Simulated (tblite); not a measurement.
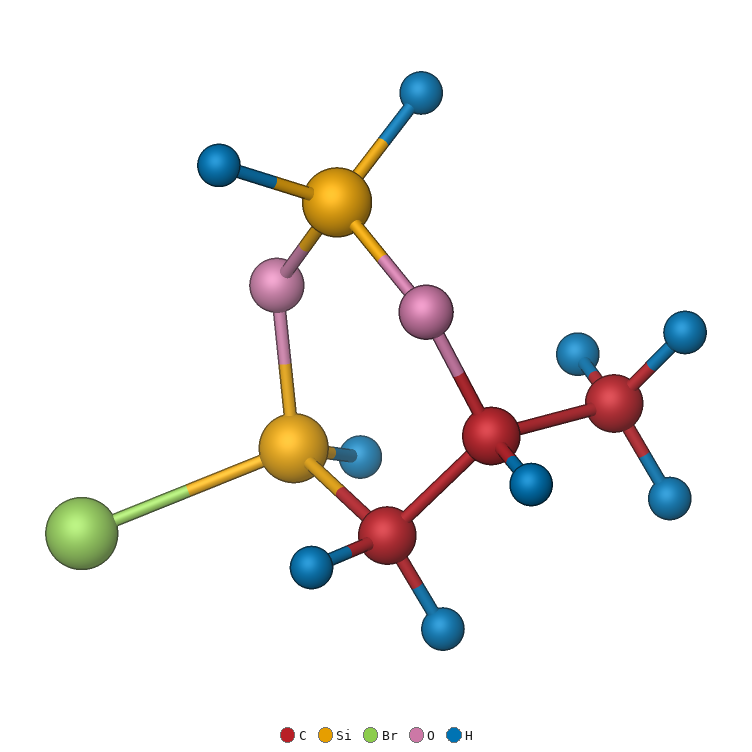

Computed geometry: GFN2-xTB optimisation. A GFN2-xTB frequency run at this geometry shows a minimum.

Give the structural formula.

SMILES: C[C@@H]1C[Si@@H](Br)O[SiH2]O1

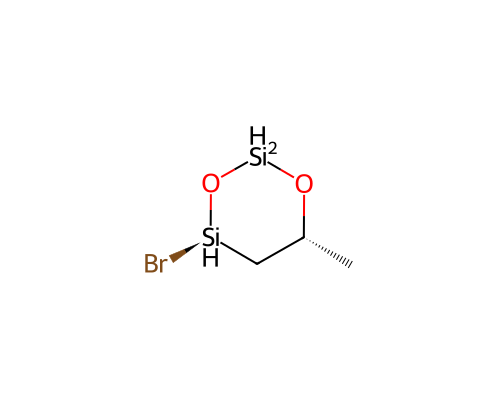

Timing: the GFN2-xTB harmonic vibrations run behind this (17 atoms in its input) took 0.84 s of wall time on one thread of Arm Neoverse V1, with a peak memory of 0.18 GiB. The host was shared, so the time is rough.
